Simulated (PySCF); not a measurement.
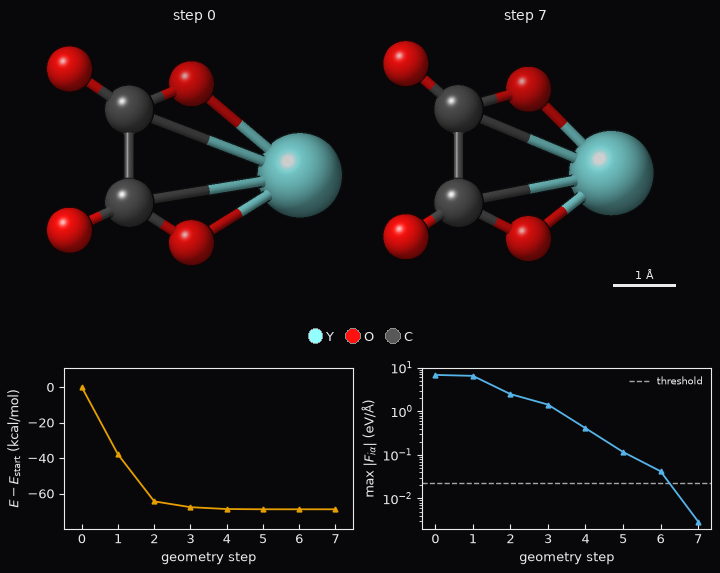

First and last geometry of a relaxation of YC2O4 (charge +1), with the history of the run. A ball-and-stick model, seen at a tilt.

The calculation used RKS PBE0, Y def2-SVP with ECP28, O def2-SVP, C def2-SVP; non-relativistic Hamiltonian with scalar-relativistic core potentials; density fitting in PySCF. (symmetry kept (C2v))

Read the history and describe the run.

It converged. The Y atom moves most after the best rigid fit: 0.36 Å. Largest moves by element: Y 0.36 Å, O 0.14 Å, C 0.03 Å. Among the contacts that change: O–Y 2.400 → 1.974 Å, C–Y 3.243 → 2.927 Å, C–O 1.275 → 1.374 Å, C–O 1.239 → 1.176 Å. Bond angles that change, for instance: O–Y–O 67.3° → 78.6°, O–Y–C 47.6° → 54.9°, C–C–O 117.4° → 124.5°. Over 7 geometry steps the energy falls by 68.8 kcal/mol. The largest force component goes from 6.8 to 0.003 eV/Å.

Time and hardware: the PySCF run behind this (7 atoms in its input) took 38 s (wall time) on 2 threads of Arm Neoverse V2. The host was shared with other jobs, which can slow a run.
